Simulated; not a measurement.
A series of calculations on CH₈B₂Si

## 1. Relaxation

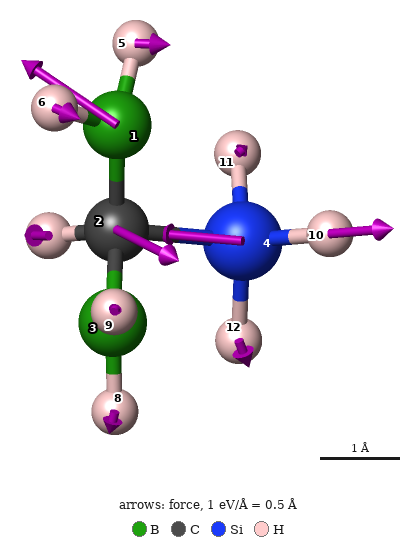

Starting geometry of CH8B2Si with the computed forces as purple arrows. A ball-and-stick model, seen from a free direction.

The run was meant to prepare an end point of a later path (torsion) calculation, from a guessed geometry; whether the relaxed structure still is that end point isn't judged here.

Method: RKS PBE/def2-SVP. (no spin polarisation; force threshold 0.015 eV/Å; at most 40 steps)

Q: Is this structure relaxed? If not, where do the atoms go?

A: It isn't relaxed: the largest force vector, on a B atom, is 3.10 eV/Å. The final displacements have little in common with the starting forces (cosine between the two patterns 0.01). Over 25 accepted moves (29 points after the start) the energy falls by 1.081 eV. The largest force component goes from 3.1 to 0.0084 eV/Å. The line search rejected the trial steps at points 8, 13, 15, 23 of the run, counted from 0. The forces were under the threshold at step 18 (counted from 0), but the run went on from there. The atom that moves furthest after the best rigid fit is an H atom (1.44 Å). By element the largest moves are H 1.44 Å, B 0.36 Å, C 0.30 Å, Si 0.25 Å. Among the contacts that change: B–Si 2.835 → 2.415 Å, H–Si 1.407 → 1.496 Å, H–Si 1.463 → 1.514 Å, C–H 1.083 → 1.107 Å. Among the angles between lasting bonds that change: B–C–Si 108.4° → 86.9°, H–B–H 110.0° → 119.0°, B–C–H 108.0° → 116.0°. Among other motions, groups turn about B–C by about 45°, C–Si by about 35°. Cost: 55 s on 2 threads of Arm Neoverse V1, with other jobs on the host, peak memory 0.13 GiB.

## 2. Relaxation

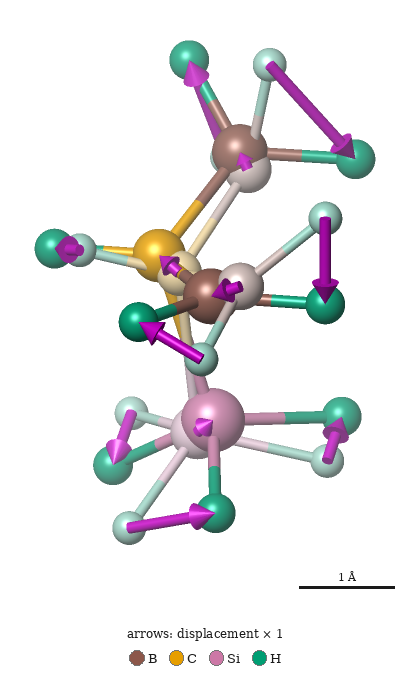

A relaxation of CH$_{8}$B$_{2}$Si. The starting structure is drawn faded, the final one solid; purple arrows show the displacements, at their true length. The two geometries are superimposed by the best rigid fit.

The picture is a ball-and-stick view, seen from a free direction.

The run was meant to prepare an end point of a later path (torsion) calculation, from a guessed geometry; whether the relaxed structure still is that end point isn't judged here.

Method: RKS PBE/def2-SVP. Set-up: no spin polarisation; force threshold 0.015 eV/Å; at most 40 steps.

Which element moves most?

Hydrogen: up to 1.43 Å, against 0.36 Å for boron.

What did the optimiser do to the structure, and how much energy did it gain?

The energy falls by 1.092 eV in 30 accepted moves (34 points after the start). The largest force component goes from 3.1 to 0.0088 eV/Å. The line search rejected the trial steps at points 10, 20, 21, 24 of the run, counted from 0. The forces were under the threshold at step 22 (counted from 0), but the run went on from there. An H atom moves most after the best rigid fit: 1.43 Å. Largest moves by element: H 1.43 Å, B 0.36 Å, C 0.31 Å, Si 0.26 Å. Some distances before and after: B–Si 2.835 → 2.418 Å, H–Si 1.407 → 1.497 Å, H–Si 1.463 → 1.514 Å, C–H 1.083 → 1.107 Å. Among the angles between lasting bonds that change: B–C–Si 108.4° → 87.1°, H–B–H 110.0° → 119.0°, B–C–H 108.0° → 115.8°. Among other motions, groups turn about B–C by about 45°, C–Si by about 35°. The run took 64 s on 2 threads of Arm Neoverse V1, on a shared host, peak memory 0.13 GiB.

## 3. Path

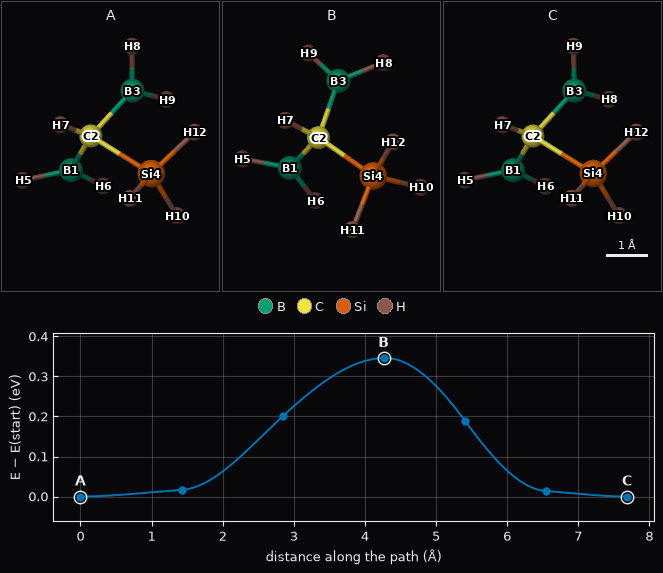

NEB run on CH8B2Si. Images are numbered from 0 (start) to 6 (end). Frames A to C are images 0, 3, 6. A ball-and-stick model, seen from a free direction.

The calculation used RKS PBE/def2-SVP. Run with 5 movable images; climbing image; force threshold 0.05 eV/Å; iteration limit 60; starting path by image-dependent pair potential.

> Describe the mechanism and the energy profile.

The motion is a rotation about the C2–B3 bond by about 180°. No bond forms or breaks between the ends. Bond angles that change up to the highest image, for instance: B3–C2–Si4 86.9° → 113.5°, B3–C2–H7 116.0° → 95.7°. The two ends have the same energy, and the highest point, image 3, lies 0.35 eV above the start. The band converged in 35 iterations. The largest component of the band force went from 3.4 to 0.043 eV/Å. The climbing image converged on the top of the path. Its vibrational analysis gives one imaginary mode (200i cm⁻¹), as a transition state must have.
